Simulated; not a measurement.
# ZrN/ZnO/Mg, plane by plane

A film of ZnO between ZrN and Mg, with empty space beyond the electrodes. The atoms were relaxed with PBE.

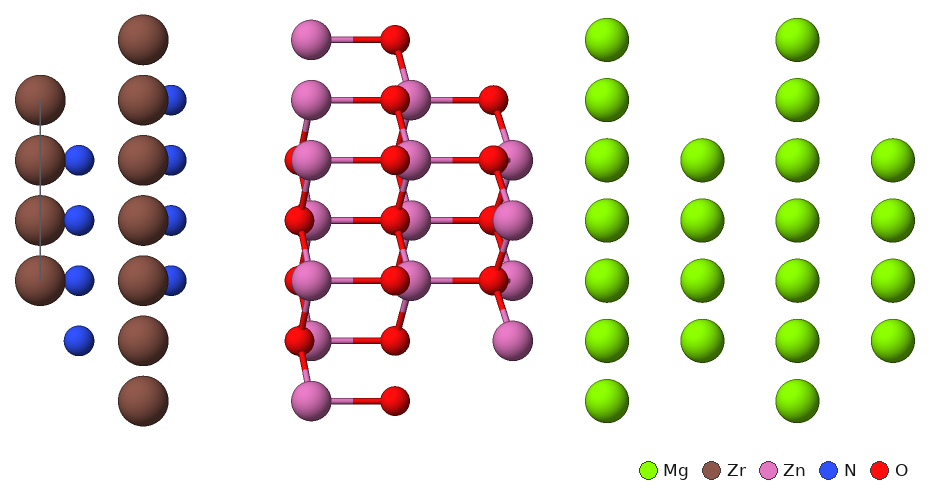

ZnO has the zinc-blende structure here. Left to right the picture shows four planes of ZrN, six planes that each hold Zn or O, and four planes of Mg. From its first to its last plane the ZnO film measures 5.76 Å. Next to it the electrodes' nearest planes stand 3.46 Å away on the left and 2.55 Å on the right. To share one net in the plane, the materials are stretched (+) or compressed (−) along the interface: ZnO by −0.6 % and Mg by +2.0 %.

| plane | atoms | distance to the next (Å) |
| --- | --- | --- |
| 1 | 1 Zr | 1.05 |
| 2 | 1 N | 1.73 |
| 3 | 1 Zr | 0.76 |
| 4 | 1 N | 3.46 |
| 5 | 1 O | 0.32 |
| 6 | 1 Zn | 2.26 |
| 7 | 1 O | 0.43 |
| 8 | 1 Zn | 2.23 |
| 9 | 1 O | 0.52 |
| 10 | 1 Zn | 2.55 |
| 11 | 1 Mg | 2.58 |
| 12 | 1 Mg | 2.57 |
| 13 | 1 Mg | 2.58 |
| 14 | 1 Mg |  |

Cost of the run (relaxation of atoms, PBE, Mg4Zr2Zn3N2O3, 14 atoms, k-mesh 8×8×1, cutoff 420 eV): 2.4 min of wall time on 4 threads of Arm Neoverse N1, shared host.
